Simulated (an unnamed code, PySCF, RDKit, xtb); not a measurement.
# [GaSiNF2]+: a search for the lowest isomer

Given the formula [GaSiNF2]+ (charge +1, odd number of electrons) and nothing else, which arrangement of the atoms is the most stable in the gas at 298.15 K, and what are its properties?

The funnel: GFN2-xTB relaxations, single points with a density functional, relaxations at B3LYP/6-31G*, harmonic vibrations, and a last energy at a higher level. All values are calculated.

6 further runs of the same task are left out: 6 set aside as unsound or not needed.

**1. Drawing up candidates**

All bonding patterns within simple valence rules are listed by program: one Lewis structure each, at most two rings and one unusual centre or charged pair. O–O, O–halogen and N–halogen bonds and N–N–N chains are not drawn. That gives 7 candidates.

```csv
label,SMILES,spin
c164,F[Si+](F)[N][Ga],doublet
c265,F[Si+]1[N][Ga]1[F],doublet
c446,[F][Ga]([F])[N+]#[Si],doublet
c456,[N]=[Si+][Ga]([F])[F],doublet
c582,[N]=[Si](F)[Ga+][F],doublet
c778,F[Si]#[N+][Ga][F],doublet
c981,F[Si]1(F)[N][Ga+]1,doublet
```

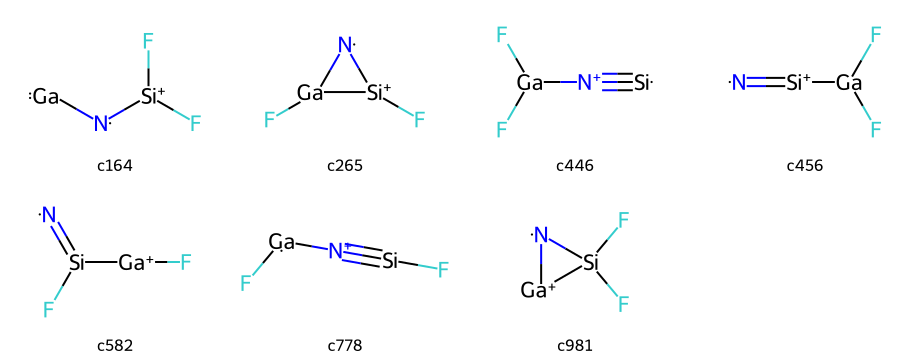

Structural formulas of the candidates.

Candidates are built by distance geometry, with a force field where one applies, in up to four conformers (letters a to d). 2 starts with atoms placed at random are added, to find patterns that the rules miss.

**2. Cheap relaxation of all starts**

All 21 starts are relaxed the same way. One of them, c446a (enumerated, embedded by distance geometry), in full:

start.xyz

```xyz
5
c446a
F     -2.930224    -2.998602     0.653819
F     -4.162987    -0.627489     1.279520
Ga    -2.699426    -1.346897     1.089123
N     -0.795821    -0.565666     0.487813
Si     0.498235    -0.027807     0.032239
```

On the command line:

```bash
$ xtb start.xyz --gfn 2 --opt --chrg 1 --uhf 1
```

Output (excerpt; [...] marks lines left out):

```text
* xtb version 6.7.1
[...]
          :  # basis functions                  32          :
[...]
          :  # electrons                        25          :
[...]
          :  Hamiltonian                  GFN2-xTB          :
[...]
          :  net charge                          1          :
          :  unpaired electrons                  1          :
[...]
   *** convergence criteria satisfied after 21 iterations ***
[...]
   *** GEOMETRY OPTIMIZATION CONVERGED AFTER 34 ITERATIONS ***
[...]
   *** convergence criteria satisfied after 3 iterations ***
[...]
         ::                     SUMMARY                     ::
         :::::::::::::::::::::::::::::::::::::::::::::::::::::
         :: total energy             -14.876628805676 Eh    ::
         :: gradient norm              0.000489718354 Eh/a0 ::
         :: HOMO-LUMO gap              3.198119908966 eV    ::
         ::.................................................::
         :: SCC energy               -14.928398737691 Eh    ::
         :: -> isotropic ES            0.173544321979 Eh    ::
         :: -> anisotropic ES         -0.000247897685 Eh    ::
         :: -> anisotropic XC         -0.009054540775 Eh    ::
         :: -> dispersion             -0.002999060374 Eh    ::
         :: repulsion energy           0.051769932014 Eh    ::
         :: add. restraining           0.000000000000 Eh    ::
         :: total charge               1.000000000000 e     ::
         :::::::::::::::::::::::::::::::::::::::::::::::::::::
[...]
        13        1.0195           -0.6864173             -18.6784 (HOMO)
        14                         -0.5688885             -15.4802 (LUMO)
[...]
     #   Z          covCN         q      C6AA      α(0)
     1   9 F        0.694    -0.105    10.313     3.792
     2   9 F        0.693    -0.062     9.919     3.719
     3  31 Ga       2.225     0.479   206.756    32.246
     4   7 N        1.622    -0.076    23.163     7.089
     5  14 Si       0.860     0.764   203.928    31.033
[...]
     #   Z sym  total        # sym  WBO       # sym  WBO       # sym  WBO
 ---------------------------------------------------------------------------
     1   9 F    1.467 --     3 Ga   1.173     2 F    0.139     4 N    0.114
     2   9 F    1.510 --     3 Ga   1.152     1 F    0.139     4 N    0.138
     3  31 Ga   3.211 --     1 F    1.173     2 F    1.152     4 N    0.741
                             5 Si   0.144
     4   7 N    3.195 --     5 Si   2.202     3 Ga   0.741     2 F    0.138
                             1 F    0.114
     5  14 Si   2.467 --     4 N    2.202     3 Ga   0.144
 ---------------------------------------------------------------------------
[...]
molecular dipole:
                 x           y           z       tot (Debye)
 q only:       -0.965      -1.082       0.149
   full:       -0.371      -1.186      -0.115       3.171
molecular quadrupole (traceless):
[...]
          | TOTAL ENERGY              -14.876628805676 Eh   |
          | GRADIENT NORM               0.000489718354 Eh/α |
          | HOMO-LUMO GAP               3.198119908966 eV   |
           -------------------------------------------------
[...]
```

**3. Distinct minima at GFN2-xTB**

21 of the 21 relaxations converged; 13 ended on a minimum already found. 8 distinct structures remain:

```csv
label,start,SMILES after,spin,energy (kcal/mol),note
c981a,drawn,[Ga].[N][Si]([F])[F] ‡,doublet,0.0,loosely bound
c981b,drawn,[Ga].[N][Si]([F])[F] ‡,doublet,0.0,loosely bound
c164b,drawn,F[Si+](F)[N][Ga],doublet,0.1,
c582c,drawn,[Ga].[N][Si]([F])[F] ‡,doublet,3.2,fell apart
c778a,drawn,[F][Ga].[N][Si][F] ‡,doublet,14.5,loosely bound
c927,random,[F][Ga].[N][Si][F] ‡,doublet,22.8,fell apart
c102,random and drawn,[F][Ga]([F])[N+]#[Si],doublet,51.2,
c456d,drawn,[N]=[Si+][Ga]([F])[F],doublet,67.2,
```

‡ marks the bonded skeleton alone, with all bonds drawn single: no Lewis structure was assigned that passes a check against the bond lengths.

GFN2-xTB has no spin polarisation, so it can't rank spin states and is rough for open shells.

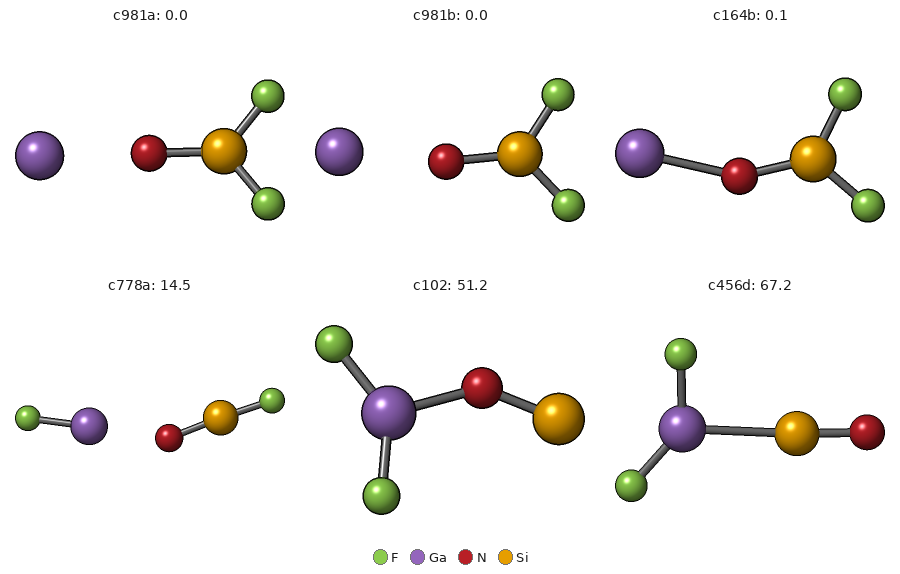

The 6 lowest minima that did not fall apart, with their GFN2-xTB energies in kcal/mol.

**4. Single points on the low minima**

A choice of the minima (the low ones first, few conformers of a pattern, up to a cap) and the lowest that fell apart get a single point at r2SCAN-D4/def2-SVP on the tight-binding geometry, and one at HF/STO-3G for comparison. The first, c981a:

input.yaml

```yaml
crystal:
  periodic: [false, false, false]
  atoms:
    - {symbol: F, position_ang: [-2.614203, -2.720070, 1.931337]}
    - {symbol: F, position_ang: [-3.191131, -2.455257, -0.442680]}
    - {symbol: Ga, position_ang: [-0.289215, 1.667859, 0.594530]}
    - {symbol: "N", position_ang: [-1.541460, -0.375104, 0.660540]}
    - {symbol: Si, position_ang: [-2.397954, -1.767693, 0.713082]}
basis:
  gaussian: {orbitals: def2-SVP}
hamiltonian: {xc: {name: r2SCAN}, dispersion: d4}
magnetization: {spin_polarized: true, initial_magnetization: 1}
scf: {lower_state_search: "off"}
output: {orbitals: {seedname: orbitals}}
total_charge: 1
```

On the command line:

```bash
$ dft run input.yaml --threads 2 --pin off --max-ram 4350MiB --events-out events.jsonl --progress --plain --runs-dir runs
```

Output (excerpt; [...] marks lines left out):

```text
Warning: RAYON_NUM_THREADS=2 ignored (pool sized by the plan → 2); use --threads N
Functional definition: r2SCAN
  name "r2SCAN"
[...]
1019 factors; their error is unknown
[...]
mean field -67154.21282870 eV, -2467.8718026945 hartree, gradient 5.7e-6 eV, S^2 0.757568; 0 other end points of the search recorded, 0 dependent functions left out
reference -67154.21284328 eV, -2467.8718032301 hartree; 35, 34 occupied and 57, 58 virtual orbitals, 1019 factors
Total energy: -67154.24189106 eV, -2467.8728707165 hartree
Checks for a lower state left out: stability, starts, cluster_reference, orbital_swaps, neighbouring_geometries, increment
```

Wall time 1.4 s (2 threads of Intel Xeon 6975P-C (Granite Rapids), shared host).

Relative energies in kcal/mol, each column from its lowest structure that stays in one piece:

```csv
label,SMILES,spin,GFN2-xTB,HF/STO-3G,r2SCAN-D4/def2-SVP
c164b,F[Si+](F)[N][Ga],doublet,0.1,0.0,0.0
c981b,[Ga].[N][Si]([F])[F] ‡,doublet,0.0,11.9,2.2
c981a,[Ga].[N][Si]([F])[F] ‡,doublet,0.0,13.7,2.4
c582c,[Ga].[N][Si]([F])[F] ‡,doublet,3.2,54.8,34.5
c778a,[F][Ga].[N][Si][F] ‡,doublet,14.5,112.4,69.4
```

‡ marks the bonded skeleton alone, with all bonds drawn single: no Lewis structure was assigned that passes a check against the bond lengths.

**5. A second chance for lost patterns**

Some ordinary bonding patterns rearranged or fell apart under GFN2-xTB. Their starts are relaxed at r2SCAN-D4/def2-SVP instead (label ending in r). The first, c778ar:

input.yaml

```yaml
crystal:
  periodic: [false, false, false]
  atoms:
    - symbol: F
      position_ang: [-4.383237, -3.140685, 1.045262]
    - symbol: F
      position_ang: [0.345992, 0.513652, 1.294701]
    - symbol: Ga
      position_ang: [-0.703032, 0.087480, 0.128736]
    - symbol: N
      position_ang: [-2.080169, -1.032803, 0.417869]
    - symbol: Si
      position_ang: [-3.148193, -2.035586, 0.716155]
basis:
  gaussian:
    orbitals: def2-SVP
total_charge: 1
magnetization:
  spin_polarized: true
  initial_magnetization: 1
hamiltonian:
  xc: r2scan
  dispersion: d4
relax:
  f_tol: 0.01
output: {orbitals: {seedname: orbitals}}
```

On the command line:

```bash
$ dft run input.yaml --threads 2 --pin off --max-ram 4350MiB --events-out events.jsonl --progress --plain --runs-dir runs
```

Output (excerpt; [...] marks lines left out):

```text
Warning: RAYON_NUM_THREADS=2 ignored (pool sized by the plan → 2); use --threads N
[...]
[... 2 set-up lines as earlier in the session ...]
[...]
1019 factors; their error is unknown
[...]
mean field -67151.98493869 eV, -2467.7899292465 hartree, gradient 4.6e-5 eV, S^2 0.772208; 0 other end points of the search recorded, 0 dependent functions left out
[...]
reference -67151.98495401 eV, -2467.7899298096 hartree; 35, 34 occupied and 57, 58 virtual orbitals, 1019 factors
relax step   1: F+E_penalty+E_count = -67152.01194995 eV  Δ(F+E_penalty+E_count) = +0.000e0 eV  max|allowed force component| = 5.437e0 eV/Å  Δτ_max = 0.0000 Å  (41 SCF iters, accepted)
[...]
relax step   4: F+E_penalty+E_count = -67152.88374420 eV  Δ(F+E_penalty+E_count) = -2.167e-1 eV  max|allowed force component| = 9.932e-1 eV/Å  Δτ_max = 0.2000 Å  (45 SCF iters, accepted)
[...]
relax step  12: F+E_penalty+E_count = -67153.66012798 eV  Δ(F+E_penalty+E_count) = -4.014e-6 eV  max|allowed force component| = 1.188e-3 eV/Å  Δτ_max = 0.0008 Å  (28 SCF iters, accepted)
1019 factors; their error is unknown
[...]
mean field -67153.63351761 eV, -2467.8505134046 hartree, gradient 4.9e-5 eV, S^2 0.758156; 1 other end points of the search recorded, 0 dependent functions left out
[...]
reference -67153.63353264 eV, -2467.8505139569 hartree; 35, 34 occupied and 57, 58 virtual orbitals, 1019 factors
Total energy: -67153.66014301 eV, -2467.8514918700 hartree
Atom 0 at    -4.338061    -2.929584     0.472736 Å, force     0.000018     0.000035    -0.000138 eV/Å
Atom 1 at     0.522885     0.859219     0.777955 Å, force    -0.000311    -0.000217     0.000036 eV/Å
Atom 2 at    -0.805221    -0.178543     0.679312 Å, force     0.001188     0.000853     0.000090 eV/Å
Atom 3 at    -2.156820    -1.206476     0.417782 Å, force    -0.000775    -0.000514    -0.000399 eV/Å
Atom 4 at    -3.191422    -2.152559     1.254938 Å, force    -0.000121    -0.000158     0.000410 eV/Å
Dipole moment:    -0.116236    -0.163005     0.439241 e Å
```

It took 33 s on 2 threads of Intel Xeon 6975P-C (Granite Rapids), shared host.

Energies at r2SCAN-D4/def2-SVP after that relaxation, from the lowest structure of the screen (which was not relaxed at this level):

```csv
label,SMILES,spin,energy (kcal/mol)
c778ar,F[Si]#[N+][Ga][F],doublet,15.9
```

**6. Refinement at B3LYP/6-31G***

4 candidates are relaxed at B3LYP/6-31G* (chosen among the lowest in one piece). The first, c164b:

input.yaml

```yaml
crystal:
  periodic: [false, false, false]
  atoms:
    - {symbol: F, position_ang: [1.590431, -2.609210, -3.298548]}
    - {symbol: F, position_ang: [3.074125, -3.224991, -1.431401]}
    - {symbol: Ga, position_ang: [4.611338, 1.130750, -1.687625]}
    - {symbol: "N", position_ang: [3.288750, -0.503618, -2.390391]}
    - {symbol: Si, position_ang: [2.695264, -2.029312, -2.363772]}
basis:
  gaussian:
    orbitals: 6-31G_st_-spherical.json
magnetization:
  spin_polarized: true
  initial_magnetization: 1
relax:
  f_tol: 0.003
total_charge: 1
hamiltonian:
  xc: {name: B3LYP}
```

The basis set 6-31G* is read from a file made from the Basis Set Exchange's data (not shown).

On the command line:

```bash
$ dft run input.yaml --threads 2 --pin off --max-ram 4350MiB --events-out events.jsonl --progress --plain --runs-dir runs
```

Output (excerpt; [...] marks lines left out):

```text
Warning: RAYON_NUM_THREADS=2 ignored (pool sized by the plan → 2); use --threads N
[...]
Functional definition: B3LYP
  name "B3LYP"
[...]
940 factors; integrals over basis functions are off by at most 2.9e-4 eV
[...]
mean field -67166.81059248 eV, -2468.3347619744 hartree, gradient 1.6e-5 eV, S^2 0.755890; 2 other end points of the search recorded, 0 dependent functions left out
[...]
reference -67166.81084851 eV, -2468.3347713832 hartree; 35, 34 occupied and 57, 58 virtual orbitals, 940 factors
relax step   1: F+E_penalty+E_count = -67166.81059248 eV  Δ(F+E_penalty+E_count) = +0.000e0 eV  max|allowed force component| = 7.279e-1 eV/Å  Δτ_max = 0.0000 Å  (68 SCF iters, accepted)
[...]
relax step   3: F+E_penalty+E_count = -67166.69972851 eV  Δ(F+E_penalty+E_count) = +1.580e-1 eV  max|allowed force component| = 1.955e0 eV/Å  Δτ_max = 0.1990 Å  (50 SCF iters, rejected (line search))
[...]
940 factors; integrals over basis functions are off by at most 3.5e-4 eV
[...]
mean field -67166.92386559 eV, -2468.3389246843 hartree, gradient 1.4e-5 eV, S^2 0.755043; 5 other end points of the search recorded, 0 dependent functions left out
[...]
reference -67166.92412183 eV, -2468.3389341008 hartree; 35, 34 occupied and 57, 58 virtual orbitals, 940 factors
Total energy: -67166.92412183 eV, -2468.3389341008 hartree
Atom 0 at     1.598211    -2.376540    -3.390923 Å, force     0.000152    -0.000202     0.000288 eV/Å
Atom 1 at     3.023199    -3.359655    -1.424861 Å, force    -0.000182    -0.000699     0.000148 eV/Å
Atom 2 at     4.474502     1.278724    -1.901048 Å, force    -0.000223    -0.000414    -0.000063 eV/Å
Atom 3 at     3.460108    -0.664629    -2.138989 Å, force     0.000365     0.000916     0.000041 eV/Å
Atom 4 at     2.703888    -2.114281    -2.315916 Å, force    -0.000112     0.000399    -0.000414 eV/Å
Dipole moment:     0.163573     0.313525     0.038319 e Å
```

Run time: 27 s. Hardware: 2 threads of Intel Xeon 6975P-C (Granite Rapids), shared host.

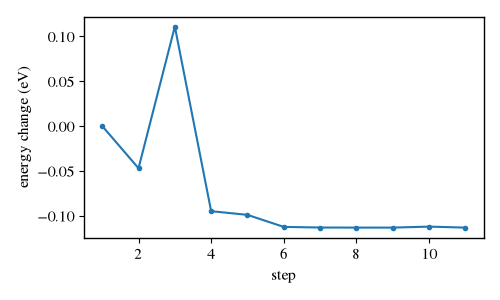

Energy along the run, all evaluated steps.

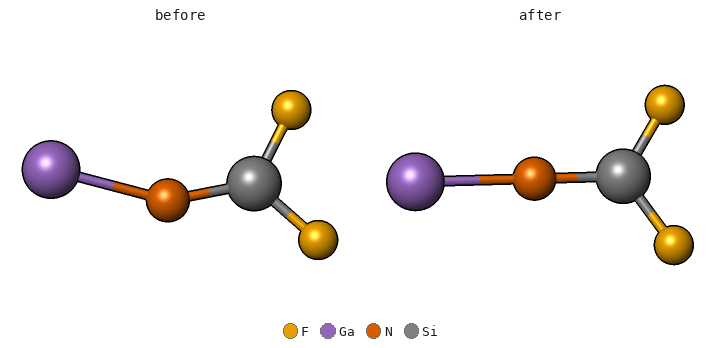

Before and after, at one scale.

After the run. Bond lengths: Ga3–N4 2.205 Å, F1–Si5 1.564 Å, F2–Si5 1.564 Å, N4–Si5 1.645 Å. Angles: Ga3–N4–Si5 180.0°, F1–Si5–F2 113.7°, F1–Si5–N4 123.1°, F2–Si5–N4 123.1°.

**7. Ranking at B3LYP/6-31G***

```csv
label,spin,r2SCAN-D4/def2-SVP (kcal/mol),"B3LYP/6-31G*, relaxed (kcal/mol)",time,note
c164b,doublet,0.0,0.0,27 s,
c981b,doublet,2.2,0.0,23 s,same minimum as c164b
c981a,doublet,2.4,0.0,18 s,same minimum as c164b
c778ar,doublet,15.9,32.0,17 s,
```

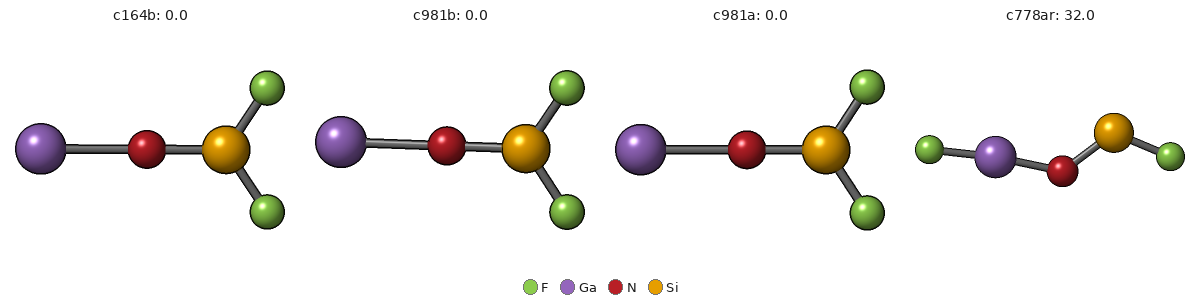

The relaxed structures, with energies at B3LYP/6-31G* in kcal/mol.

**8. Vibrations and thermal terms**

The lowest few in one piece go on as finalists. Harmonic vibrations at B3LYP/6-31G* test each finalist and give the zero-point energy and the thermal terms. The first, c164b:

input.yaml

```yaml
basis:
  gaussian: {orbitals: 6-31G_st_-spherical.json}
crystal:
  periodic: [false, false, false]
  atoms:
    - {symbol: F, position_ang: [1.598211, -2.376540, -3.390923]}
    - {symbol: F, position_ang: [3.023199, -3.359655, -1.424861]}
    - {symbol: Ga, position_ang: [4.474502, 1.278724, -1.901048]}
    - {symbol: "N", position_ang: [3.460108, -0.664629, -2.138989]}
    - {symbol: Si, position_ang: [2.703888, -2.114281, -2.315916]}
total_charge: 1
magnetization: {spin_polarized: true, initial_magnetization: 1}
hamiltonian: {xc: {name: B3LYP}}
scf: {lower_state_search: "off"}
phonons: {}
```

The basis set 6-31G* is read from a file made from the Basis Set Exchange's data (not shown).

On the command line:

```bash
$ dft run input.yaml --threads 2 --pin off --max-ram 4350MiB --events-out events.jsonl --progress --plain --runs-dir runs
```

Output (excerpt; [...] marks lines left out):

```text
Warning: RAYON_NUM_THREADS=2 ignored (pool sized by the plan → 2); use --threads N
[... 2 set-up lines as earlier in the session ...]
[...]
938 factors; integrals over basis functions are off by at most 3.5e-4 eV
[...]
mean field -67166.92386148 eV, -2468.3389245331 hartree, gradient 3.6e-6 eV, S^2 0.755043; 0 other end points of the search recorded, 0 dependent functions left out
[...]
reference -67166.92411780 eV, -2468.3389339527 hartree; 35, 34 occupied and 57, 58 virtual orbitals, 938 factors
[...]
938 factors; integrals over basis functions are off by at most 3.5e-4 eV
mean field -67166.92379266 eV, -2468.3389220042 hartree, gradient 2.0e-6 eV, S^2 0.755041; 0 other end points of the search recorded, 0 dependent functions left out
[...]
reference -67166.92404899 eV, -2468.3389314241 hartree; 35, 34 occupied and 57, 58 virtual orbitals, 938 factors
[...]
mean field -67166.92374148 eV, -2468.3389201234 hartree, gradient 2.3e-6 eV, S^2 0.755046; 0 other end points of the search recorded, 0 dependent functions left out
[...]
reference -67166.92399780 eV, -2468.3389295431 hartree; 35, 34 occupied and 57, 58 virtual orbitals, 938 factors
Total energy: -67166.92411780 eV, -2468.3389339527 hartree
Atom 0 at     1.598211    -2.376540    -3.390923 Å, force     0.000140    -0.000157     0.000256 eV/Å
Atom 1 at     3.023199    -3.359655    -1.424861 Å, force    -0.000188    -0.000697     0.000140 eV/Å
Atom 2 at     4.474502     1.278724    -1.901048 Å, force    -0.000233    -0.000387    -0.000086 eV/Å
Atom 3 at     3.460108    -0.664629    -2.138989 Å, force     0.000368     0.000892     0.000054 eV/Å
Atom 4 at     2.703888    -2.114281    -2.315916 Å, force    -0.000087     0.000349    -0.000363 eV/Å
Dipole moment:     0.163573     0.313524     0.038319 e Å
Vibrations: 43.12 77.41 168.61 266.86 305.12 339.88 837.00 1097.41 1140.90 cm⁻¹, zero-point energy 0.265097 eV
Checks for a lower state left out: stability, starts, cluster_reference, orbital_swaps, neighbouring_geometries, increment
```

It took 43 s on 2 threads of Intel Xeon 6975P-C (Granite Rapids), shared host.

**9. Thermal terms of the finalists**

At 298.15 K and 1 atm, ideal gas, rigid rotor and harmonic oscillator:

```csv
label,SMILES,spin,point group,lowest mode (cm⁻¹),zero-point (kcal/mol),G − E (kcal/mol)
c164b,F[Si+](F)[N][Ga],doublet,C2v,43,6.1,-14.8
c778ar,F[Si]#[N+][Ga][F],doublet,Cs,65,6.0,-14.6
```

**10. Energies at the top level**

Single points at CCSD(T)/def2-SVP + MP2/def2-TZVPP - MP2/def2-SVP on the refined geometries decide the order.

c164b, CCSD(T)/def2-SVP:

input.yaml

```yaml
crystal:
  periodic: [false, false, false]
  atoms:
    - symbol: F
      position_ang: [1.598211, -2.376540, -3.390923]
    - symbol: F
      position_ang: [3.023199, -3.359655, -1.424861]
    - symbol: Ga
      position_ang: [4.474502, 1.278724, -1.901048]
    - symbol: N
      position_ang: [3.460108, -0.664629, -2.138989]
    - symbol: Si
      position_ang: [2.703888, -2.114281, -2.315916]
basis:
  gaussian: {orbitals: def2-SVP}
total_charge: 1
scf: {omitted_lower_state_checks: [cluster_reference]}
correlation: {method: ccsd_t, frozen_orbitals: {Ga: 9, Si: 5, "N": 1, F: 1}}
magnetization: {spin_polarized: true, initial_magnetization: 1}
```

On the command line:

```bash
$ dft run input.yaml --threads 2 --pin off --max-ram 4350MiB --events-out events.jsonl --progress --plain --runs-dir runs
```

Output (excerpt; [...] marks lines left out):

```text
Warning: RAYON_NUM_THREADS=2 ignored (pool sized by the plan → 2); use --threads N
Functional definition: HF
  name "HF"
[...]
881 factors; integrals over basis functions are off by at most 5.4e-4 eV
[...]
mean field -67070.48118930 eV, -2464.7947217019 hartree, gradient 8.0e-6 eV, S^2 0.767107; 12 other end points of the search recorded, 0 dependent functions left out
17 core orbitals not correlated: weight in the atoms' cores, before any rotation towards them, 1.000 or more for the frozen orbitals, at most 0.000 for the correlated occupied ones
reference -67070.48118930 eV, -2464.7947217019 hartree; 18, 17 occupied and 57, 58 virtual orbitals, 881 factors
second order -20.49970571 eV of doubles, -0.00000000 eV of singles
cycle   1  -20.11324609 eV  change    3.9e-1 eV  update   1.3e-1
[...]
cycle  11  -20.87280797 eV  change   -9.5e-7 eV  update   2.2e-5
perturbative correction -0.53143003 eV, -0.0195296935 hartree
Total energy: -67091.88542731 eV, -2465.5813129404 hartree
Checks for a lower state left out: cluster_reference
```

Wall time 15 s (2 threads of Intel Xeon 6975P-C (Granite Rapids), shared host); peak memory 0.66 GiB.

(Part 1 of 2 ends here.)
